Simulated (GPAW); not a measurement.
# Ballistic transport through C2 in line between two C chains, cheap and dear, part 2 of 2

Wanted: the zero-bias transmission of C2 in line between two C chains on a ladder of levels, with run times.

GPAW 26.7.0; GPAW LCAO, PAW setups; Landauer transmission from Green's functions with principal layers (ASE), zero bias.

So far, transmission at the Fermi level (one spin): 1.99 in steps 2, 3, 4 and 5. Also open channels of the lead at the Fermi level (one spin): 2 in steps 2, 3 and 4.

## 8. SCF mesh 1×1×6

The SCF mesh sets the Fermi level of the repeated cell.

This step: GPAW LCAO, PAW setups; Landauer transmission from Green's functions with principal layers (ASE), zero bias (GPAW 26.7.0).

Input file run.py:

```python
import json
import numpy as np
from ase import Atoms
from ase.transport.calculators import TransportCalculator
from gpaw import GPAW, FermiDirac
from gpaw.lcao.tools import get_lcao_hamiltonian
from scipy.linalg import eigh

# The junction with lead layers at both ends, along the third cell vector
device = Atoms(
    ['C', 'C', 'C', 'C', 'C', 'C', 'C', 'C', 'C', 'C', 'C', 'C', 'C', 'C'],
    positions=[
        [4.50000, 4.50000, 0.64000],
        [4.50000, 4.50000, 1.92000],
        [4.50000, 4.50000, 3.20000],
        [4.50000, 4.50000, 4.48000],
        [4.50000, 4.50000, 5.76000],
        [4.50000, 4.50000, 7.04000],
        [4.50000, 4.50000, 8.32000],
        [4.50000, 4.50000, 9.56000],
        [4.50000, 4.50000, 10.84000],
        [4.50000, 4.50000, 12.12000],
        [4.50000, 4.50000, 13.40000],
        [4.50000, 4.50000, 14.68000],
        [4.50000, 4.50000, 15.96000],
        [4.50000, 4.50000, 17.24000]],
    cell=[[9.0, 0.0, 0.0], [0.0, 9.0, 0.0], [0.0, 0.0, 17.88]],
    pbc=True)

# One principal layer of the lead: the first 4 atoms of the device
lead = Atoms(
    ['C', 'C', 'C', 'C'],
    positions=[
        [4.50000, 4.50000, 0.64000],
        [4.50000, 4.50000, 1.92000],
        [4.50000, 4.50000, 3.20000],
        [4.50000, 4.50000, 4.48000]],
    cell=[[9.0, 0.0, 0.0], [0.0, 9.0, 0.0], [0.0, 0.0, 5.12]],
    pbc=True)

settings = dict(mode='lcao', basis='dzp', xc='PBE', h=0.2,
                occupations=FermiDirac(0.1), maxiter=250,
                mixer=dict(beta=0.1, nmaxold=8, weight=100.0),
                convergence=dict(density=0.0001))
energies = np.arange(-2, 2 + 1e-9, 0.05)
eta = 0.0001
n1, n2 = 1, 1
# k and -k transmit alike, so half of the mesh across the current serves
mesh = [(i, j) for i in range(n1) for j in range(n2) if (i, j) <= (-i % n1, -j % n2)]
weights = np.array([1 if (i, j) == (-i % n1, -j % n2) else 2 for i, j in mesh]) / (n1 * n2)

# [... helper functions left out ...]
fermi_lead = ground_state(lead, (1, 1, 22), 'lead.txt')
fermi_device = ground_state(device, (1, 1, 6), 'device.txt')
# [... loop over the mesh left out, but for ...]
        # Shift the lead onto the potential of the device's first layer
        shift = ((H[:, 0, 0] - H0[:, 0, 0]) / S0[0, 0]).real.mean()
# [...]
kT = 8.617333e-5 * 500
bias = [0.1, 0.2, 0.5, 1.0, 1.5, 2.0]
# [... integrals and printing left out ...]
```

Command:

```
OMP_NUM_THREADS=1 OPENBLAS_NUM_THREADS=1 python run.py
```

The log of the run:

```text
basis functions: device 182, principal layer 52
Fermi level: lead -4.2215 eV, device -4.2119 eV; lead shifted by -0.0007 eV
largest coupling past the next layer 1.03e-04 eV, largest misfit of the first layer 0.013 eV
  E-E_F (eV)   T (one spin)  channels
    -2.000    1.9880e+00    2.0000
    -1.950    1.9881e+00    2.0000
    -1.900    1.9883e+00    2.0000
    -1.850    1.9885e+00    2.0000
    -1.800    1.9886e+00    2.0000
    -1.750    1.9888e+00    2.0000
    -1.700    1.9890e+00    2.0000
    -1.650    1.9891e+00    2.0000
    -1.600    1.9893e+00    2.0000
    -1.550    1.9895e+00    2.0000
    -1.500    1.9897e+00    2.0000
    -1.450    1.9899e+00    2.0000
    -1.400    1.9900e+00    2.0000
    -1.350    1.9902e+00    2.0000
    -1.300    1.9904e+00    2.0000
    -1.250    1.9906e+00    2.0000
[...]
1.650    1.9914e+00    2.0000
     1.700    1.9913e+00    2.0000
     1.750    1.9912e+00    2.0000
     1.800    1.9912e+00    2.0000
     1.850    1.9911e+00    2.0000
     1.900    1.9911e+00    2.0000
     1.950    1.9910e+00    2.0000
     2.000    1.9910e+00    2.0000
conductance at 500 K: 1.9932 G0 a cell; thermopower -0.002177 uV/K
current from the zero-bias T(E) at 0.1 V: 15.443 uA
current from the zero-bias T(E) at 0.2 V: 30.886 uA
current from the zero-bias T(E) at 0.5 V: 77.215 uA
current from the zero-bias T(E) at 1.0 V: 154.42 uA
current from the zero-bias T(E) at 1.5 V: 231.62 uA
current from the zero-bias T(E) at 2.0 V: 308.79 uA
```

Elapsed: 37 s, on 1 thread of Arm Neoverse N1, shared host; peak memory 0.57 GiB.

This step gave:

- conductance: 1.993 G₀
- largest coupling past the next principal layer: 1.03e-4 eV
- largest misfit of the first principal layer: 0.01323 eV
- shift that aligns the lead: -7.15e-4 eV
- transmission at the Fermi level (one spin): 1.993

One spin. Transmission, zone mean against energy, zero at the Fermi level:

```tsv
energy (eV)	transmission, zone mean
-2.000	1.99
-1.800	1.99
-1.600	1.99
-1.400	1.99
-1.200	1.99
-1.000	1.99
-0.800	1.99
-0.600	1.99
-0.400	1.99
-0.200	1.99
0.000	1.99
0.150	1.99
0.200	1.99
0.400	1.99
0.600	1.99
0.800	1.99
1.000	1.99
1.200	1.99
1.400	1.99
1.600	1.99
1.800	1.99
2.000	1.99
```

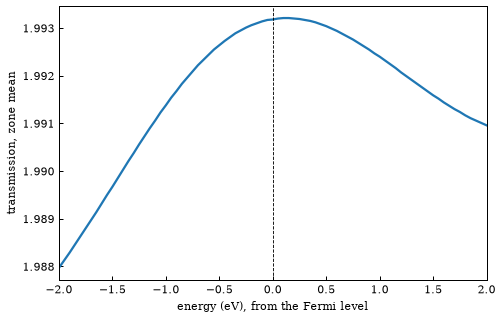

Transmission, zone mean against energy.

Crossings of the lead's bands, unfolded to its shortest repeat. The open channels, zone mean stays at 2 for energy from -2 to 2 eV.

Not self-consistent under bias; the bias window is split evenly. Current through one cell, from the zero-bias transmission against bias:

```tsv
bias (V)	current through one cell, from the zero-bias transmission (μA)
0.100	15.4
0.200	30.9
0.500	77.2
1.000	154
1.500	232
2.000	309
```

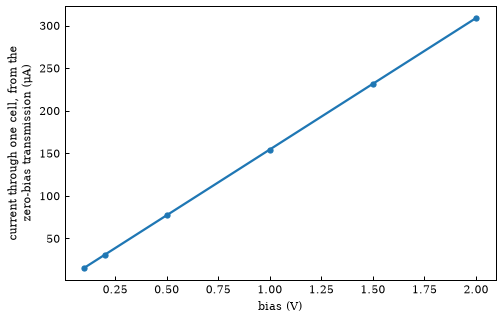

Current through one cell, from the zero-bias transmission, plotted against bias.

The transmission of the three most open eigenchannels by energy, zero at the Fermi level:

```tsv
energy (eV)	channel 1 = channel 2	channel 3
-2.0000	0.994	0
-1.7500	0.994	0
-1.5000	0.995	0
-1.2500	0.995	0
-1.0000	0.996	0
-0.7500	0.996	0
-0.5000	0.996	0
-0.2500	0.997	0
0.0000	0.997	0
0.2500	0.997	0
0.5000	0.997	0
0.7500	0.996	0
1.0000	0.996	0
1.2500	0.996	0
1.5000	0.996	0
1.7500	0.996	0
2.0000	0.995	0
```

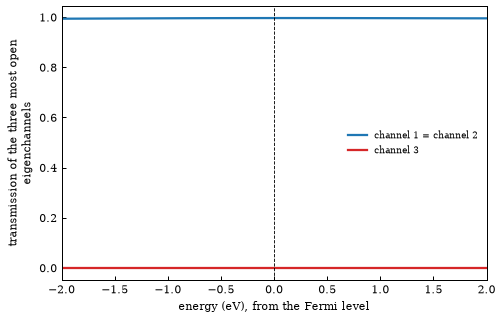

Transmission of the three most open eigenchannels against energy.

The conductance equals that of the dzp run to 0.2 %.

## 9. Grid spacing 0.25, mixing 0.02, mixing history 3

The real-space grid carries density and potential; a coarse one breaks translation symmetry along the lead and scatters electrons that should pass. Mixing changes the road to self-consistency, not its end. The mixing history changes the road to self-consistency, not its end.

run.py, as its differences from that of step 8:

```diff
@@ -40,5 +40,5 @@
 
-settings = dict(mode='lcao', basis='dzp', xc='PBE', h=0.2,
+settings = dict(mode='lcao', basis='dzp', xc='PBE', h=0.25,
                 occupations=FermiDirac(0.1), maxiter=250,
-                mixer=dict(beta=0.1, nmaxold=8, weight=100.0),
+                mixer=dict(beta=0.02, nmaxold=3, weight=100.0),
                 convergence=dict(density=0.0001))
@@ -53,3 +53,3 @@
 fermi_lead = ground_state(lead, (1, 1, 22), 'lead.txt')
-fermi_device = ground_state(device, (1, 1, 6), 'device.txt')
+fermi_device = ground_state(device, (1, 1, 4), 'device.txt')
 # [... loop over the mesh left out, but for ...]
```

The log of the run:

```text
basis functions: device 182, principal layer 52
Fermi level: lead -4.2185 eV, device -4.2075 eV; lead shifted by 0.0012 eV
largest coupling past the next layer 1.01e-04 eV, largest misfit of the first layer 0.014 eV
  E-E_F (eV)   T (one spin)  channels
    -2.000    1.9880e+00    2.0000
    -1.950    1.9881e+00    2.0000
    -1.900    1.9883e+00    2.0000
    -1.850    1.9885e+00    2.0000
    -1.800    1.9886e+00    2.0000
    -1.750    1.9888e+00    2.0000
    -1.700    1.9890e+00    2.0000
    -1.650    1.9892e+00    2.0000
    -1.600    1.9894e+00    2.0000
    -1.550    1.9895e+00    2.0000
    -1.500    1.9897e+00    2.0000
    -1.450    1.9899e+00    2.0000
    -1.400    1.9901e+00    2.0000
    -1.350    1.9903e+00    2.0000
    -1.300    1.9904e+00    2.0000
    -1.250    1.9906e+00    2.0000
[...]
1.650    1.9914e+00    2.0000
     1.700    1.9914e+00    2.0000
     1.750    1.9913e+00    2.0000
     1.800    1.9912e+00    2.0000
     1.850    1.9912e+00    2.0000
     1.900    1.9911e+00    2.0000
     1.950    1.9910e+00    2.0000
     2.000    1.9910e+00    2.0000
conductance at 500 K: 1.9933 G0 a cell; thermopower -0.002337 uV/K
current from the zero-bias T(E) at 0.1 V: 15.444 uA
current from the zero-bias T(E) at 0.2 V: 30.888 uA
current from the zero-bias T(E) at 0.5 V: 77.218 uA
current from the zero-bias T(E) at 1.0 V: 154.43 uA
current from the zero-bias T(E) at 1.5 V: 231.63 uA
current from the zero-bias T(E) at 2.0 V: 308.81 uA
```

The job ended after 27 s (1 thread; peak memory 0.33 GiB).

The run finished with changed settings (h = 0.25, beta = 0.02 and nmaxold = 3); it serves as a test.

Side by side:

```tsv
quantity	this run	sound run	difference
conductance (G₀)	1.9933	1.9933	-4.1e-5
largest coupling past the next principal layer (eV)	1.012e-4	1.025e-4	-1.3e-6
largest misfit of the first principal layer (eV)	0.014047	0.013988	6.0e-5
shift that aligns the lead (eV)	0.0011893	-2.240e-4	0.00141
transmission at the Fermi level (one spin)	1.9932	1.9933	-6.7e-5
```

## 10. Results

```json
{
  "conductance": "1.99 G₀",
  "transmission at the Fermi level, mean of the spins": "1.99",
  "thermopower": "about 0 (under 1.5 μV/K)",
  "open channels of the lead there": "2"
}
```

What this shows: In the dzp basis the junction conducts 1.99 G₀ at 500 K, with T = 1.99 a spin at the Fermi level; the sz basis reaches that conductance within 10 %. The junction passes nearly all that the lead offers at the Fermi level. At the Fermi level two eigenchannels carry the current (1.00 and 1.00). Measured against the first run (dzp), the nearest curve is that of dzp-LDA (r.m.s. 1.5e-4) and the farthest that of sz (0.0026). Over the compared runs wall time goes from 18 s (sz) to 35 s (dzp), on a shared host. The geometry was built from estimated bond lengths and not relaxed, so the numbers describe this model structure. An evenly spaced straight chain is an idealisation: free chains tend to dimerise, zigzag or, where a band edge lies near the Fermi level, turn magnetic. The currents use the zero-bias T(E) throughout, which holds only while the bias is small against the distance to the nearest feature.

[Logs are printed without paths, hosts, clocks, repeated set-up lines and the standing remarks that a program may print on its own settings, such as how far it seeks lower states.]

[Hosts, paths, dates, database ids (printed as entryN), source tags and the programs' standing remarks are cut or masked in the printed files.]
